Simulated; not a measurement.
Run report: C3H13BN2, molecular dynamics (part 1 of 5)

- system: C3H13BN2
- method: RKS B3LYP-D4/6-31G*

It belongs to a series of runs on one base structure; here: dynamics from the highest image of the converged band. Figures and captions count atoms from 1; the log counts them from 0 in places.

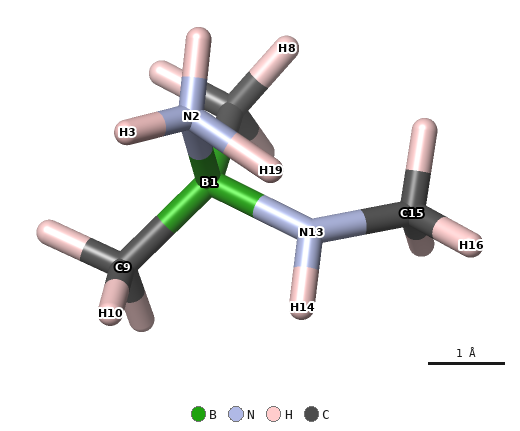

*The input geometry (stick view, seen at a tilt; atoms are numbered from 1 in the order of the input).*

Bond lengths as drawn: B–C 1.61 Å, B–N 1.63 to 1.64 Å, C–H 1.09 to 1.10 Å, C–N 1.46 Å and H–N 1.02 to 1.29 Å.

Summary:

| quantity | value |
| --- | --- |
| outcome | finished |
| mean temperature over the second half | 371 K |
| trajectory | 200 steps, 100 fs |
| ensemble | nve |
| temperature in the input | 300.0 K |
| time step | 0.5 fs |
| potential energy (last step) | −6981.1520 eV |
| mean-field energy (last step) | −6980.6373 eV |
| largest force (length of the vector) (last step) | 3.078 eV/Å |
| hardware | 4 threads of Arm Neoverse V2, 24 GiB of memory available, shared host |
| wall time | 6.1 min (CPU time 23 min) |
| peak memory | 0.31 GiB |

So short a trajectory is not equilibrated.

The input:
```yaml
crystal:
  periodic: [false, false, false]
  atoms:
    - { symbol: B, position_ang: [-0.038037, -0.339238, 0.295446] }
    - { symbol: "N", position_ang: [-0.517572, 0.387767, 1.680017] }
    - { symbol: H, position_ang: [-1.434639, 0.828675, 1.678412] }
    - { symbol: H, position_ang: [0.150849, 1.008989, 2.130713] }
    - { symbol: C, position_ang: [1.426536, 0.147795, -0.160313] }
    - { symbol: H, position_ang: [1.848496, -0.497239, -0.943422] }
    - { symbol: H, position_ang: [1.382822, 1.161281, -0.582304] }
    - { symbol: H, position_ang: [2.165644, 0.177747, 0.654531] }
    - { symbol: C, position_ang: [-1.198676, -0.276093, -0.820412] }
    - { symbol: H, position_ang: [-2.180324, -0.612474, -0.448454] }
    - { symbol: H, position_ang: [-1.339503, 0.743546, -1.205104] }
    - { symbol: H, position_ang: [-0.958257, -0.906187, -1.688181] }
    - { symbol: "N", position_ang: [-0.052368, -1.787501, 1.049544] }
    - { symbol: H, position_ang: [-0.79708, -2.391316, 0.705618] }
    - { symbol: C, position_ang: [1.173149, -2.556693, 1.263278] }
    - { symbol: H, position_ang: [0.982445, -3.434808, 1.891787] }
    - { symbol: H, position_ang: [1.621972, -2.896172, 0.319697] }
    - { symbol: H, position_ang: [1.911659, -1.931304, 1.773193] }
    - { symbol: H, position_ang: [-0.440216, -0.873676, 1.931152] }
basis:
  gaussian: { orbitals: "6-31G*" }
hamiltonian:
  xc: b3lyp
  dispersion: d4
md:
  timestep: 0.5
  n_steps: 200
  ensemble: nve
  temperature: 300.0
  initial_velocities: maxwell_boltzmann
  seed: 5660
```

Command:
```bash
dft run input.yaml --threads 4 --pin off --max-ram 5120MiB --backend cpu --events-out ev --progress --plain --runs-dir out
```

Output:
```
Engine: dft, aarch64-unknown-linux-gnu
Functional definition: B3LYP
  parameter a0 = 0.2
  parameter ax = 0.72
  parameter ac = 0.81
  exchange = (1 - a0 - ax)*slater_x + ax*b88_x + a0*exact_x
  correlation = (1 - ac)*vwn_rpa_c + ac*lyp_c
1429 factors; integrals over basis functions are off by at most 6.4e-4 eV
mean field evaluation 1: about -6965.7525 eV, gradient 8.1e1 eV
mean field evaluation 2: about -6957.4976 eV, gradient 9.9e1 eV
mean field evaluation 4: about -6980.2380 eV, gradient 3.9e0 eV
mean field evaluation 8: about -6980.2818 eV, gradient 8.3e-2 eV
mean field -6980.28185366 eV, -256.5206267169 hartree, gradient 3.5e-5 eV, S^2 0.000000; 0 other end points of the search recorded, 0 dependent functions left out
the calculation of the forces begins
reference -6980.28208400 eV, -256.5206351820 hartree; 25, 25 occupied and 91, 91 virtual orbitals, 1429 factors
md step     0: t =     0.00 fs  T =   300.0 K  F+E_penalty+E_count = -6980.90785672 eV  E_kin = 0.659226 eV  conserved = -6980.24863073 eV  (25 SCF iters)
these checks for a lower state are left out or cut short: starts, cluster_reference, orbital_swaps, neighbouring_geometries, increment
1429 factors; integrals over basis functions are off by at most 6.4e-4 eV
mean field evaluation 16: about -6980.2464 eV, gradient 1.5e0 eV
mean field -6980.26651464 eV, -256.5200630186 hartree, gradient 8.3e-5 eV, S^2 0.000000; 0 other end points of the search recorded, 0 dependent functions left out
the calculation of the forces begins
reference -6980.26674514 eV, -256.5200714891 hartree; 25, 25 occupied and 91, 91 virtual orbitals, 1429 factors
md step     1: t =     0.50 fs  T =   293.6 K  F+E_penalty+E_count = -6980.89351433 eV  E_kin = 0.645172 eV  conserved = -6980.24834268 eV  (26 SCF iters, 3 dispersion substeps)
[... from here on the SCF iterations and repeated set-up lines of each step are left out, up to the last step ...]
md step     2: t =     1.00 fs  T =   276.4 K  F+E_penalty+E_count = -6980.85509563 eV  E_kin = 0.607440 eV  conserved = -6980.24765533 eV  (29 SCF iters, 3 dispersion substeps)
md step     3: t =     1.50 fs  T =   253.2 K  F+E_penalty+E_count = -6980.80325084 eV  E_kin = 0.556433 eV  conserved = -6980.24681737 eV  (29 SCF iters, 3 dispersion substeps)
md step     4: t =     2.00 fs  T =   229.8 K  F+E_penalty+E_count = -6980.75105778 eV  E_kin = 0.504942 eV  conserved = -6980.24611579 eV  (29 SCF iters, 3 dispersion substeps)
md step     5: t =     2.50 fs  T =   211.1 K  F+E_penalty+E_count = -6980.70957072 eV  E_kin = 0.463812 eV  conserved = -6980.24575890 eV  (29 SCF iters, 3 dispersion substeps)
md step     6: t =     3.00 fs  T =   199.7 K  F+E_penalty+E_count = -6980.68457705 eV  E_kin = 0.438784 eV  conserved = -6980.24579342 eV  (29 SCF iters, 3 dispersion substeps)
md step     7: t =     3.50 fs  T =   195.6 K  F+E_penalty+E_count = -6980.67582251 eV  E_kin = 0.429714 eV  conserved = -6980.24610820 eV  (29 SCF iters, 3 dispersion substeps)
md step     8: t =     4.00 fs  T =   196.7 K  F+E_penalty+E_count = -6980.67866697 eV  E_kin = 0.432151 eV  conserved = -6980.24651556 eV  (29 SCF iters, 3 dispersion substeps)
md step     9: t =     4.50 fs  T =   200.3 K  F+E_penalty+E_count = -6980.68697679 eV  E_kin = 0.440133 eV  conserved = -6980.24684404 eV  (29 SCF iters, 3 dispersion substeps)
md step    10: t =     5.00 fs  T =   204.3 K  F+E_penalty+E_count = -6980.69584724 eV  E_kin = 0.448859 eV  conserved = -6980.24698860 eV  (29 SCF iters, 3 dispersion substeps)
md step    11: t =     5.50 fs  T =   207.7 K  F+E_penalty+E_count = -6980.70332598 eV  E_kin = 0.456408 eV  conserved = -6980.24691759 eV  (29 SCF iters, 3 dispersion substeps)
md step    12: t =     6.00 fs  T =   211.3 K  F+E_penalty+E_count = -6980.71095166 eV  E_kin = 0.464288 eV  conserved = -6980.24666384 eV  (29 SCF iters, 3 dispersion substeps)
md step    13: t =     6.50 fs  T =   217.0 K  F+E_penalty+E_count = -6980.72320118 eV  E_kin = 0.476883 eV  conserved = -6980.24631789 eV  (29 SCF iters, 3 dispersion substeps)
md step    14: t =     7.00 fs  T =   227.5 K  F+E_penalty+E_count = -6980.74597098 eV  E_kin = 0.499955 eV  conserved = -6980.24601563 eV  (29 SCF iters, 3 dispersion substeps)
md step    15: t =     7.50 fs  T =   245.0 K  F+E_penalty+E_count = -6980.78433045 eV  E_kin = 0.538420 eV  conserved = -6980.24591002 eV  (29 SCF iters, 3 dispersion substeps)
md step    16: t =     8.00 fs  T =   270.3 K  F+E_penalty+E_count = -6980.84007348 eV  E_kin = 0.593956 eV  conserved = -6980.24611752 eV  (29 SCF iters, 3 dispersion substeps)
md step    17: t =     8.50 fs  T =   301.9 K  F+E_penalty+E_count = -6980.90995241 eV  E_kin = 0.663301 eV  conserved = -6980.24665188 eV  (26 SCF iters, 3 dispersion substeps)
md step    18: t =     9.00 fs  T =   335.9 K  F+E_penalty+E_count = -6980.98558962 eV  E_kin = 0.738205 eV  conserved = -6980.24738480 eV  (29 SCF iters, 3 dispersion substeps)
md step    19: t =     9.50 fs  T =   367.5 K  F+E_penalty+E_count = -6981.05558836 eV  E_kin = 0.807512 eV  conserved = -6980.24807652 eV  (29 SCF iters, 3 dispersion substeps)
md step    20: t =    10.00 fs  T =   391.7 K  F+E_penalty+E_count = -6981.10927506 eV  E_kin = 0.860787 eV  conserved = -6980.24848855 eV  (29 SCF iters, 3 dispersion substeps)
md step    21: t =    10.50 fs  T =   405.8 K  F+E_penalty+E_count = -6981.14033817 eV  E_kin = 0.891822 eV  conserved = -6980.24851611 eV  (29 SCF iters, 3 dispersion substeps)
md step    22: t =    11.00 fs  T =   409.7 K  F+E_penalty+E_count = -6981.14845122 eV  E_kin = 0.900223 eV  conserved = -6980.24822797 eV  (29 SCF iters, 3 dispersion substeps)
md step    23: t =    11.50 fs  T =   405.2 K  F+E_penalty+E_count = -6981.13825151 eV  E_kin = 0.890452 eV  conserved = -6980.24779988 eV  (29 SCF iters, 3 dispersion substeps)
md step    24: t =    12.00 fs  T =   395.6 K  F+E_penalty+E_count = -6981.11664389 eV  E_kin = 0.869239 eV  conserved = -6980.24740459 eV  (29 SCF iters, 3 dispersion substeps)
md step    25: t =    12.50 fs  T =   383.6 K  F+E_penalty+E_count = -6981.09012458 eV  E_kin = 0.842996 eV  conserved = -6980.24712822 eV  (29 SCF iters, 3 dispersion substeps)
md step    26: t =    13.00 fs  T =   371.5 K  F+E_penalty+E_count = -6981.06336976 eV  E_kin = 0.816400 eV  conserved = -6980.24696974 eV  (28 SCF iters, 3 dispersion substeps)
md step    27: t =    13.50 fs  T =   360.5 K  F+E_penalty+E_count = -6981.03915336 eV  E_kin = 0.792263 eV  conserved = -6980.24689078 eV  (29 SCF iters, 3 dispersion substeps)
md step    28: t =    14.00 fs  T =   351.3 K  F+E_penalty+E_count = -6981.01889319 eV  E_kin = 0.772035 eV  conserved = -6980.24685804 eV  (28 SCF iters, 3 dispersion substeps)
md step    29: t =    14.50 fs  T =   344.2 K  F+E_penalty+E_count = -6981.00316986 eV  E_kin = 0.756310 eV  conserved = -6980.24685950 eV  (28 SCF iters, 3 dispersion substeps)
md step    30: t =    15.00 fs  T =   339.1 K  F+E_penalty+E_count = -6980.99194576 eV  E_kin = 0.745045 eV  conserved = -6980.24690094 eV  (28 SCF iters, 3 dispersion substeps)
md step    31: t =    15.50 fs  T =   335.6 K  F+E_penalty+E_count = -6980.98450704 eV  E_kin = 0.737511 eV  conserved = -6980.24699637 eV  (27 SCF iters, 3 dispersion substeps)
md step    32: t =    16.00 fs  T =   333.2 K  F+E_penalty+E_count = -6980.97930942 eV  E_kin = 0.732168 eV  conserved = -6980.24714149 eV  (27 SCF iters, 3 dispersion substeps)
md step    33: t =    16.50 fs  T =   330.8 K  F+E_penalty+E_count = -6980.97413585 eV  E_kin = 0.726858 eV  conserved = -6980.24727798 eV  (27 SCF iters, 3 dispersion substeps)
md step    34: t =    17.00 fs  T =   327.5 K  F+E_penalty+E_count = -6980.96705313 eV  E_kin = 0.719762 eV  conserved = -6980.24729133 eV  (27 SCF iters, 3 dispersion substeps)
md step    35: t =    17.50 fs  T =   323.6 K  F+E_penalty+E_count = -6980.95812910 eV  E_kin = 0.711049 eV  conserved = -6980.24708049 eV  (28 SCF iters, 3 dispersion substeps)
md step    36: t =    18.00 fs  T =   320.5 K  F+E_penalty+E_count = -6980.95083956 eV  E_kin = 0.704170 eV  conserved = -6980.24666959 eV  (25 SCF iters, 3 dispersion substeps)
md step    37: t =    18.50 fs  T =   321.0 K  F+E_penalty+E_count = -6980.95156779 eV  E_kin = 0.705315 eV  conserved = -6980.24625229 eV  (27 SCF iters, 3 dispersion substeps)
md step    38: t =    19.00 fs  T =   327.9 K  F+E_penalty+E_count = -6980.96663990 eV  E_kin = 0.720554 eV  conserved = -6980.24608574 eV  (28 SCF iters, 3 dispersion substeps)
md step    39: t =    19.50 fs  T =   342.3 K  F+E_penalty+E_count = -6980.99849661 eV  E_kin = 0.752196 eV  conserved = -6980.24630021 eV  (27 SCF iters, 3 dispersion substeps)
md step    40: t =    20.00 fs  T =   362.7 K  F+E_penalty+E_count = -6981.04372844 eV  E_kin = 0.796917 eV  conserved = -6980.24681159 eV  (28 SCF iters, 3 dispersion substeps)
md step    41: t =    20.50 fs  T =   385.4 K  F+E_penalty+E_count = -6981.09427094 eV  E_kin = 0.846861 eV  conserved = -6980.24740991 eV  (27 SCF iters, 3 dispersion substeps)
md step    42: t =    21.00 fs  T =   406.2 K  F+E_penalty+E_count = -6981.14054354 eV  E_kin = 0.892635 eV  conserved = -6980.24790901 eV  (27 SCF iters, 3 dispersion substeps)
md step    43: t =    21.50 fs  T =   421.5 K  F+E_penalty+E_count = -6981.17437836 eV  E_kin = 0.926166 eV  conserved = -6980.24821243 eV  (28 SCF iters, 3 dispersion substeps)
md step    44: t =    22.00 fs  T =   428.9 K  F+E_penalty+E_count = -6981.19067615 eV  E_kin = 0.942386 eV  conserved = -6980.24829006 eV  (28 SCF iters, 3 dispersion substeps)
md step    45: t =    22.50 fs  T =   427.7 K  F+E_penalty+E_count = -6981.18800452 eV  E_kin = 0.939861 eV  conserved = -6980.24814376 eV  (28 SCF iters, 3 dispersion substeps)
md step    46: t =    23.00 fs  T =   419.0 K  F+E_penalty+E_count = -6981.16859409 eV  E_kin = 0.920789 eV  conserved = -6980.24780459 eV  (28 SCF iters, 3 dispersion substeps)
md step    47: t =    23.50 fs  T =   405.2 K  F+E_penalty+E_count = -6981.13781516 eV  E_kin = 0.890475 eV  conserved = -6980.24734045 eV  (28 SCF iters, 3 dispersion substeps)
md step    48: t =    24.00 fs  T =   389.6 K  F+E_penalty+E_count = -6981.10304360 eV  E_kin = 0.856188 eV  conserved = -6980.24685606 eV  (28 SCF iters, 3 dispersion substeps)
md step    49: t =    24.50 fs  T =   375.7 K  F+E_penalty+E_count = -6981.07194702 eV  E_kin = 0.825468 eV  conserved = -6980.24647864 eV  (28 SCF iters, 3 dispersion substeps)
md step    50: t =    25.00 fs  T =   365.9 K  F+E_penalty+E_count = -6981.05043752 eV  E_kin = 0.804108 eV  conserved = -6980.24632950 eV  (28 SCF iters, 3 dispersion substeps)
md step    51: t =    25.50 fs  T =   361.5 K  F+E_penalty+E_count = -6981.04075408 eV  E_kin = 0.794272 eV  conserved = -6980.24648206 eV  (27 SCF iters, 3 dispersion substeps)
md step    52: t =    26.00 fs  T =   361.1 K  F+E_penalty+E_count = -6981.04036973 eV  E_kin = 0.793460 eV  conserved = -6980.24690930 eV  (28 SCF iters, 3 dispersion substeps)
md step    53: t =    26.50 fs  T =   361.8 K  F+E_penalty+E_count = -6981.04250491 eV  E_kin = 0.795048 eV  conserved = -6980.24745680 eV  (28 SCF iters, 3 dispersion substeps)
md step    54: t =    27.00 fs  T =   359.8 K  F+E_penalty+E_count = -6981.03859126 eV  E_kin = 0.790708 eV  conserved = -6980.24788305 eV  (28 SCF iters, 3 dispersion substeps)
md step    55: t =    27.50 fs  T =   352.3 K  F+E_penalty+E_count = -6981.02203675 eV  E_kin = 0.774074 eV  conserved = -6980.24796304 eV  (28 SCF iters, 3 dispersion substeps)
md step    56: t =    28.00 fs  T =   338.6 K  F+E_penalty+E_count = -6980.99167806 eV  E_kin = 0.744069 eV  conserved = -6980.24760857 eV  (28 SCF iters, 3 dispersion substeps)
md step    57: t =    28.50 fs  T =   321.4 K  F+E_penalty+E_count = -6980.95308750 eV  E_kin = 0.706152 eV  conserved = -6980.24693529 eV  (28 SCF iters, 3 dispersion substeps)
md step    58: t =    29.00 fs  T =   305.1 K  F+E_penalty+E_count = -6980.91675135 eV  E_kin = 0.670527 eV  conserved = -6980.24622465 eV  (28 SCF iters, 3 dispersion substeps)
md step    59: t =    29.50 fs  T =   294.9 K  F+E_penalty+E_count = -6980.89371100 eV  E_kin = 0.647917 eV  conserved = -6980.24579422 eV  (28 SCF iters, 3 dispersion substeps)
md step    60: t =    30.00 fs  T =   293.4 K  F+E_penalty+E_count = -6980.89065634 eV  E_kin = 0.644814 eV  conserved = -6980.24584217 eV  (28 SCF iters, 3 dispersion substeps)
md step    61: t =    30.50 fs  T =   300.6 K  F+E_penalty+E_count = -6980.90683818 eV  E_kin = 0.660484 eV  conserved = -6980.24635424 eV  (28 SCF iters, 3 dispersion substeps)
md step    62: t =    31.00 fs  T =   312.7 K  F+E_penalty+E_count = -6980.93424347 eV  E_kin = 0.687125 eV  conserved = -6980.24711873 eV  (28 SCF iters, 3 dispersion substeps)
md step    63: t =    31.50 fs  T =   324.5 K  F+E_penalty+E_count = -6980.96083078 eV  E_kin = 0.712998 eV  conserved = -6980.24783326 eV  (28 SCF iters, 3 dispersion substeps)
md step    64: t =    32.00 fs  T =   330.8 K  F+E_penalty+E_count = -6980.97521415 eV  E_kin = 0.726974 eV  conserved = -6980.24824019 eV  (28 SCF iters, 3 dispersion substeps)
md step    65: t =    32.50 fs  T =   328.8 K  F+E_penalty+E_count = -6980.97073592 eV  E_kin = 0.722519 eV  conserved = -6980.24821730 eV  (28 SCF iters, 3 dispersion substeps)
md step    66: t =    33.00 fs  T =   318.4 K  F+E_penalty+E_count = -6980.94746928 eV  E_kin = 0.699670 eV  conserved = -6980.24779957 eV  (29 SCF iters, 3 dispersion substeps)
md step    67: t =    33.50 fs  T =   302.4 K  F+E_penalty+E_count = -6980.91174912 eV  E_kin = 0.664604 eV  conserved = -6980.24714538 eV  (29 SCF iters, 3 dispersion substeps)
md step    68: t =    34.00 fs  T =   285.4 K  F+E_penalty+E_count = -6980.87371129 eV  E_kin = 0.627233 eV  conserved = -6980.24647857 eV  (30 SCF iters, 3 dispersion substeps)
md step    69: t =    34.50 fs  T =   272.0 K  F+E_penalty+E_count = -6980.84375904 eV  E_kin = 0.597738 eV  conserved = -6980.24602057 eV  (30 SCF iters, 3 dispersion substeps)
md step    70: t =    35.00 fs  T =   265.4 K  F+E_penalty+E_count = -6980.82906064 eV  E_kin = 0.583142 eV  conserved = -6980.24591861 eV  (30 SCF iters, 3 dispersion substeps)
md step    71: t =    35.50 fs  T =   266.2 K  F+E_penalty+E_count = -6980.83123490 eV  E_kin = 0.585047 eV  conserved = -6980.24618779 eV  (30 SCF iters, 3 dispersion substeps)
md step    72: t =    36.00 fs  T =   272.8 K  F+E_penalty+E_count = -6980.84610753 eV  E_kin = 0.599404 eV  conserved = -6980.24670325 eV  (29 SCF iters, 3 dispersion substeps)
md step    73: t =    36.50 fs  T =   281.4 K  F+E_penalty+E_count = -6980.86564000 eV  E_kin = 0.618383 eV  conserved = -6980.24725709 eV  (29 SCF iters, 3 dispersion substeps)
md step    74: t =    37.00 fs  T =   288.3 K  F+E_penalty+E_count = -6980.88117899 eV  E_kin = 0.633535 eV  conserved = -6980.24764360 eV  (29 SCF iters, 3 dispersion substeps)
md step    75: t =    37.50 fs  T =   290.8 K  F+E_penalty+E_count = -6980.88670620 eV  E_kin = 0.638978 eV  conserved = -6980.24772803 eV  (28 SCF iters, 3 dispersion substeps)
md step    76: t =    38.00 fs  T =   288.3 K  F+E_penalty+E_count = -6980.88100218 eV  E_kin = 0.633527 eV  conserved = -6980.24747474 eV  (28 SCF iters, 3 dispersion substeps)
md step    77: t =    38.50 fs  T =   282.7 K  F+E_penalty+E_count = -6980.86821530 eV  E_kin = 0.621262 eV  conserved = -6980.24695374 eV  (28 SCF iters, 3 dispersion substeps)
md step    78: t =    39.00 fs  T =   277.8 K  F+E_penalty+E_count = -6980.85669367 eV  E_kin = 0.610351 eV  conserved = -6980.24634309 eV  (29 SCF iters, 3 dispersion substeps)
md step    79: t =    39.50 fs  T =   277.7 K  F+E_penalty+E_count = -6980.85610032 eV  E_kin = 0.610199 eV  conserved = -6980.24590120 eV  (29 SCF iters, 3 dispersion substeps)
md step    80: t =    40.00 fs  T =   285.6 K  F+E_penalty+E_count = -6980.87336792 eV  E_kin = 0.627504 eV  conserved = -6980.24586433 eV  (29 SCF iters, 3 dispersion substeps)
md step    81: t =    40.50 fs  T =   301.6 K  F+E_penalty+E_count = -6980.90912231 eV  E_kin = 0.662824 eV  conserved = -6980.24629808 eV  (29 SCF iters, 3 dispersion substeps)
md step    82: t =    41.00 fs  T =   323.0 K  F+E_penalty+E_count = -6980.95674833 eV  E_kin = 0.709720 eV  conserved = -6980.24702829 eV  (29 SCF iters, 3 dispersion substeps)
md step    83: t =    41.50 fs  T =   344.6 K  F+E_penalty+E_count = -6981.00506165 eV  E_kin = 0.757330 eV  conserved = -6980.24773153 eV  (30 SCF iters, 3 dispersion substeps)
md step    84: t =    42.00 fs  T =   361.8 K  F+E_penalty+E_count = -6981.04321694 eV  E_kin = 0.795094 eV  conserved = -6980.24812248 eV  (29 SCF iters, 3 dispersion substeps)
md step    85: t =    42.50 fs  T =   371.8 K  F+E_penalty+E_count = -6981.06508877 eV  E_kin = 0.816997 eV  conserved = -6980.24809208 eV  (29 SCF iters, 3 dispersion substeps)
md step    86: t =    43.00 fs  T =   374.7 K  F+E_penalty+E_count = -6981.07101585 eV  E_kin = 0.823289 eV  conserved = -6980.24772666 eV  (29 SCF iters, 3 dispersion substeps)
md step    87: t =    43.50 fs  T =   372.9 K  F+E_penalty+E_count = -6981.06654469 eV  E_kin = 0.819309 eV  conserved = -6980.24723565 eV  (29 SCF iters, 3 dispersion substeps)
md step    88: t =    44.00 fs  T =   369.7 K  F+E_penalty+E_count = -6981.05923006 eV  E_kin = 0.812385 eV  conserved = -6980.24684555 eV  (29 SCF iters, 3 dispersion substeps)
md step    89: t =    44.50 fs  T =   367.9 K  F+E_penalty+E_count = -6981.05513082 eV  E_kin = 0.808428 eV  conserved = -6980.24670307 eV  (30 SCF iters, 3 dispersion substeps)
md step    90: t =    45.00 fs  T =   368.5 K  F+E_penalty+E_count = -6981.05651110 eV  E_kin = 0.809688 eV  conserved = -6980.24682345 eV  (29 SCF iters, 3 dispersion substeps)
md step    91: t =    45.50 fs  T =   370.6 K  F+E_penalty+E_count = -6981.06156184 eV  E_kin = 0.814458 eV  conserved = -6980.24710413 eV  (29 SCF iters, 3 dispersion substeps)
md step    92: t =    46.00 fs  T =   372.5 K  F+E_penalty+E_count = -6981.06594880 eV  E_kin = 0.818557 eV  conserved = -6980.24739136 eV  (29 SCF iters, 3 dispersion substeps)
md step    93: t =    46.50 fs  T =   372.1 K  F+E_penalty+E_count = -6981.06518282 eV  E_kin = 0.817625 eV  conserved = -6980.24755818 eV  (29 SCF iters, 3 dispersion substeps)
md step    94: t =    47.00 fs  T =   368.2 K  F+E_penalty+E_count = -6981.05662089 eV  E_kin = 0.809069 eV  conserved = -6980.24755197 eV  (29 SCF iters, 3 dispersion substeps)
md step    95: t =    47.50 fs  T =   360.8 K  F+E_penalty+E_count = -6981.04032570 eV  E_kin = 0.792923 eV  conserved = -6980.24740222 eV  (28 SCF iters, 3 dispersion substeps)
md step    96: t =    48.00 fs  T =   351.1 K  F+E_penalty+E_count = -6981.01865546 eV  E_kin = 0.771468 eV  conserved = -6980.24718789 eV  (29 SCF iters, 3 dispersion substeps)
md step    97: t =    48.50 fs  T =   340.4 K  F+E_penalty+E_count = -6980.99505560 eV  E_kin = 0.748066 eV  conserved = -6980.24698968 eV  (29 SCF iters, 3 dispersion substeps)
md step    98: t =    49.00 fs  T =   330.4 K  F+E_penalty+E_count = -6980.97280554 eV  E_kin = 0.725958 eV  conserved = -6980.24684731 eV  (29 SCF iters, 3 dispersion substeps)
```
